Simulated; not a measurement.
**WSiH₂ (singlet): inputs that go wrong**

2 inputs are run for WSiH₂ (singlet) as typed; the log has to tell whether the result can be used and what must change.

Program: an electronic-structure code, Gaussian basis. Level of theory: the settings change from run to run. These are calculated values, not measurements.

25 further runs of the same task are left out: 3 for a known fault of the program, 5 that didn't finish, 17 set aside as unsound or not needed. Runs told in other sessions of the task aren't counted.

## 1. What is computed

The geometry is a PBE0/def2-TZVP stationary point (not a proven minimum) of the parent state, kept for this charge and spin. No spin-orbit coupling is included. Elements past krypton take def2 core potentials.

4 atoms, charge 0, spin multiplicity 1.

Atoms are counted from 1 here; the program's logs count them from 0.

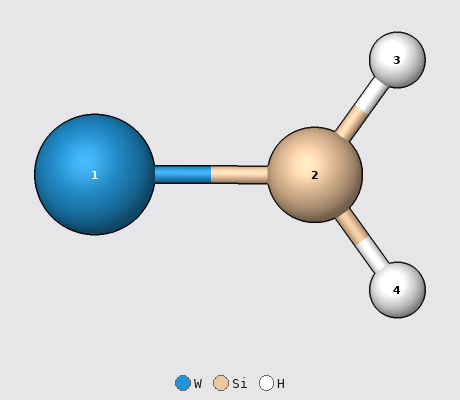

The geometry (tungsten blue, silicon light orange, hydrogen white); atoms are numbered from 1 in the order of the file.

Geometry (Å):

```
atom   x (Å)    y (Å)    z (Å)
  W1  0.0000   0.0000   0.3341
 Si2  0.0000   0.0000  -1.9823
  H3  0.0000   1.2147  -2.8510
  H4  0.0000  -1.2147  -2.8510
```

## 2. Input 1

Input file in.yaml:

```yaml
crystal:
  periodic: [false, false, false]
  atoms:
    - {symbol: W, position_ang: [0.000000, 0.000000, 0.334101]}
    - {symbol: Si, position_ang: [0.000000, 0.000000, -1.982302]}
    - {symbol: H, position_ang: [0.000000, 1.214653, -2.851003]}
    - {symbol: H, position_ang: [0.000000, -1.214653, -2.851003]}
basis:
  gaussian: {orbitals: def2-SVP}
hamiltonian: {xc: pbe}
correlation: {method: fic_mrcisd_q, electrons: outside_noble_gas, active_space: {window: {electrons: 2, orbitals: 2}}}
```

On the command line:

```console
> dft run in.yaml --threads 1 --pin off --events-out ev --progress --plain --max-ram 2393MiB
```

The program printed:

```text
Error: invalid value for `correlation.active_space`: it starts from restricted Hartree–Fock orbitals; set hamiltonian.xc: hf without magnetization.spin_polarized
```

It took 0.03 s on 1 thread of Arm Neoverse V2, shared host.

What is wrong: The run was refused. An active space is asked on a functional's orbitals. Fix: start from Hartree-Fock.

(Continued in part 2 of 2.)
